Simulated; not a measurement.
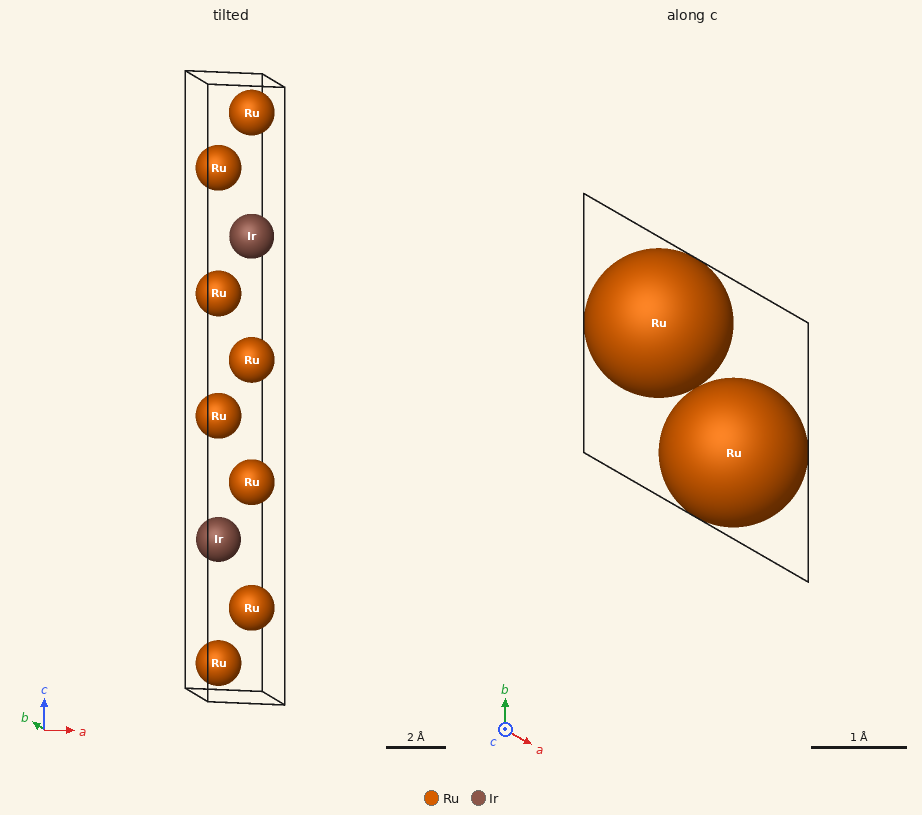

This spheres-only model is shown slightly off an axis and along the c axis. The parallelepiped is the conventional unit cell.

IrRu4, space group P6_3/mmc (No. 194), a = 2.727 Å, b = 2.727 Å, c = 21.592 Å, α = 90.00°, β = 90.00°, γ = 120.00°. The structure was taken from a structure type filled with these elements by a generator (whether the compound takes this form wasn't checked). Earlier steps of the study, as a rule a relaxation of our own, may have changed the cell and positions, so they can lie some per cent off the listed ones. It went into a calculation with the program.

This one geometry was computed with an electronic-structure code (DFT, plane waves, PAW) at three levels of theory: LDA, PBE and r2SCAN.

Q: Which level gives the highest pressure at this volume, and what does that say about its equilibrium volume?

A: Highest: PBE (0.0 GPa), which points to the largest equilibrium volume. Lowest, with the smallest volume: LDA (-16.5 GPa). Levels within 0.5 GPa of each other can't be told apart.

Q: How does the band gap change with the level of theory?

A: All levels give a metal.

Q: Collect the results in a table.

A:
| level | cutoff (eV) | k-mesh of the run's cell | gap (eV) | pressure (GPa) |
| --- | --- | --- | --- | --- |
| LDA | 420 | 18×18×2 | metal | -16.5 |
| PBE | 420 | 18×18×2 | metal | 0.0 |
| r2SCAN | 500 | 18×18×2 | metal | -6.7 |

Gaps are taken on the k-mesh, the band path or extra points of each run.

Wall time of the runs with 10 atoms in the input: LDA single point, 44 s; PBE single point, 44 s; r2SCAN single point, 67 s. They ran on 4 threads of Intel Xeon Platinum 8488C (Sapphire Rapids). Launch command: `dft run input.yaml --threads 4 --pin off --max-ram 8192MiB --backend cpu --events-out ev --progress --plain --runs-dir out`. The times give a sense of scale, and aren't a controlled comparison. The hosts were shared, and the program was a development build.
